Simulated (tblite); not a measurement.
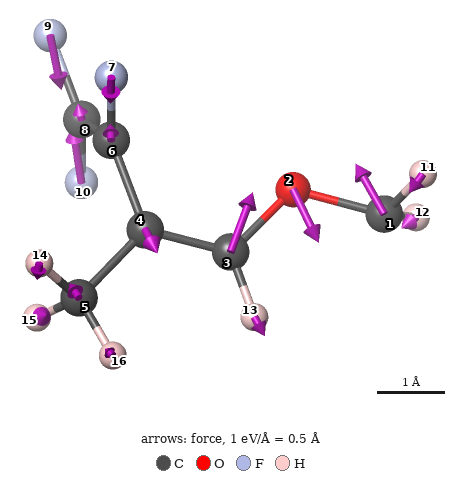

Starting geometry of C6H6F3O (multiplicity 2) with the computed forces as purple arrows. The picture is a ball-and-stick view, seen at a tilt.

These are results of tblite, GFN2-xTB geometry optimisation, gas phase, not measurements. 

> What follows when this structure is relaxed?

It isn't relaxed: the largest force vector, on C3, is 2.01 eV/Å. The final displacements have little in common with the starting forces (cosine between the two patterns 0.26). The largest moves after the best rigid fit, 1.85 Å, are those of F7 and F10. By element the largest moves are F 1.85 Å, H 1.58 Å, C 0.53 Å, O 0.20 Å. Near-neighbour distances that change, for instance: C1–O2 1.416 → 1.316 Å, O2–C3 1.405 → 1.325 Å, C8–F10 1.373 → 1.328 Å, C3–C4 1.332 → 1.368 Å. Bond angles that change, for instance: C4–C6–C8 119.7° → 130.6°, H11–C1–H12 112.4° → 123.0°, F9–C8–F10 120.0° → 110.2°. Among other motions, groups turn about C4–C6 by about 70°. After 139 geometry steps the energy has fallen by 1.242 eV.

The GFN2-xTB geometry optimisation behind this (16 atoms in its input) needed 0.98 s on one thread of Arm Neoverse V1, with a peak memory of 0.18 GiB. The host was shared, so the time is rough.
